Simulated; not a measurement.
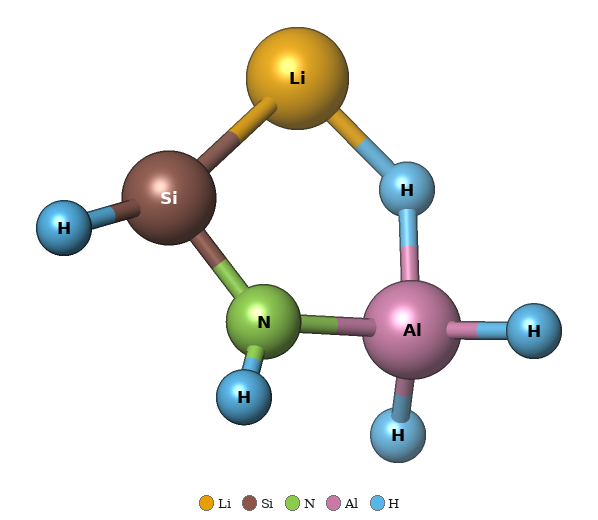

Computed geometry: PBE0-D4/def2-TZVP optimisation. No frequency run is at hand to confirm it as a minimum. Properties computed with RKS PBE0-D4/def2-TZVP.

What is the dispersion correction?

−17.5 kJ/mol.

Give the dipole moment at this level.

5.84 D.

Time and hardware: the PBE0-D4/def2-TZVP run behind this (9 atoms in its input) took 30 s on 2 threads of Arm Neoverse V1. The host was shared, so the time is rough. The program was a development build.
